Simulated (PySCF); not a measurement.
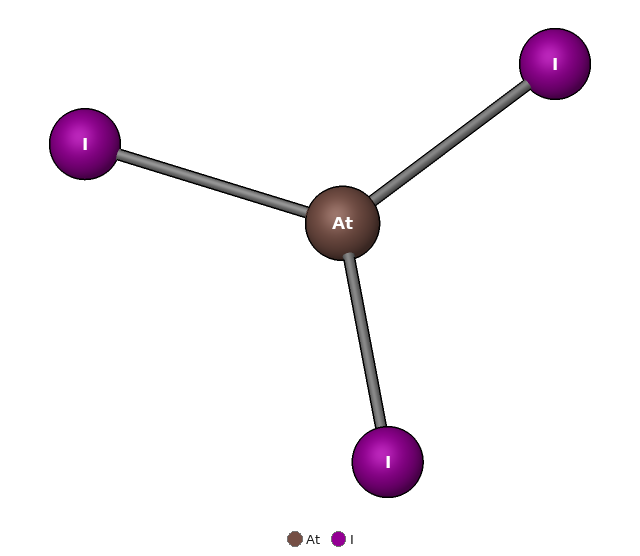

The computed structure is the end point of a PBE0/def2-SVP with core potentials optimisation. Program: PySCF 2.14.0.

Compare HOMO energy (eV) at these levels: B3LYP/def2-SVP with core potentials; B97-3/def2-SVP with core potentials; HF/def2-SVP with core potentials; PBE/def2-SVP with core potentials; PBE0/def2-SVP with core potentials; TPSSh/def2-SVP with core potentials; r2SCAN/def2-SVP with core potentials; r2SCANh/def2-SVP with core potentials.

| level | HOMO energy (eV) |
| --- | --- |
| B3LYP/def2-SVP with core potentials | −7.08 |
| B97-3/def2-SVP with core potentials | −7.42 |
| HF/def2-SVP with core potentials | −9.09 |
| PBE/def2-SVP with core potentials | −6.21 |
| PBE0/def2-SVP with core potentials | −7.40 |
| TPSSh/def2-SVP with core potentials | −6.81 |
| r2SCAN/def2-SVP with core potentials | −6.56 |
| r2SCANh/def2-SVP with core potentials | −6.98 |

The run warned: a mode under 25 cm-1 is near the numerical noise.

Its softest mode lies under 30 cm⁻¹, so another, bent or twisted shape can't be ruled out.

Time and hardware: 8 timed runs behind this (inputs of 4 atoms) took 7.4 to 73 s of wall time each (median 23 s), on 2 to 4 threads of Arm Neoverse V1 (where recorded). Some hosts were shared with other jobs, which can slow a run.
